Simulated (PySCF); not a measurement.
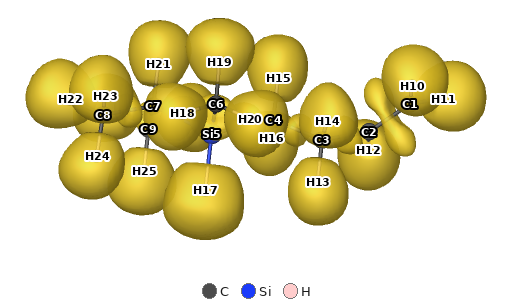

C8H18Si. Isosurface of the electron localisation function at 0.8 (yellow), seen from one side. Only the valence region is drawn (cores and ρ < 0.01 e/Å³ removed).

Geometry: GFN2-xTB.

Level of theory: PySCF, PBE0/pcSseg-1, SCF density, gas phase, non-relativistic.

| atom | x (Å) | y (Å) | z (Å) |
| --- | --- | --- | --- |
| C | 4.3074 | -1.4186 | -0.0285 |
| C | 3.2368 | -1.2028 | 0.7120 |
| C | 2.2549 | -0.0975 | 0.4920 |
| C | 0.8502 | -0.6504 | 0.2400 |
| Si | -0.4657 | 0.7198 | 0.0707 |
| C | 0.0013 | 1.9033 | -1.3433 |
| C | -2.1769 | -0.0706 | -0.2678 |
| C | -3.2512 | 0.9970 | -0.4546 |
| C | -2.5857 | -1.0255 | 0.8509 |
| H | 4.5586 | -0.7782 | -0.8586 |
| H | 4.9822 | -2.2360 | 0.1624 |
| H | 3.0056 | -1.8637 | 1.5386 |
| H | 2.2307 | 0.5408 | 1.3794 |
| H | 2.5701 | 0.5144 | -0.3540 |
| H | 0.8776 | -1.2720 | -0.6571 |
| H | 0.5861 | -1.3125 | 1.0659 |
| H | -0.5315 | 1.4784 | 1.3364 |
| H | -0.7056 | 2.7229 | -1.4226 |
| H | 0.0224 | 1.3916 | -2.3014 |
| H | 0.9828 | 2.3363 | -1.1795 |
| H | -2.1265 | -0.6516 | -1.1952 |
| H | -4.2232 | 0.5385 | -0.6348 |
| H | -3.0169 | 1.6392 | -1.2997 |
| H | -3.3300 | 1.6188 | 0.4343 |
| H | -2.6394 | -0.4982 | 1.8007 |
| H | -1.8691 | -1.8369 | 0.9494 |
| H | -3.5648 | -1.4600 | 0.6502 |

Question: Where are the electrons localised?

Answer: The ELF exceeds this value in five regions between bonded C–C atoms (shared pairs), three regions between bonded C–Si atoms (shared pairs) and 18 regions around hydrogen nuclei. Along the contacts the grid gives the following. C–C (1.32 Å): the ELF peaks at about 0.90 between the atoms: a short, multiple covalent bond. C–Si (1.90 Å): the ELF peaks at about 0.95 between the atoms, as expected for localised, covalent bonding.

Timing: the PBE0/pcSseg-1 NMR shielding run behind this (27 atoms in its input) took 2.2 min (wall time) on one thread of Arm Neoverse N1, with a peak memory of 1.2 GiB. The host was shared with other jobs, which can slow a run.
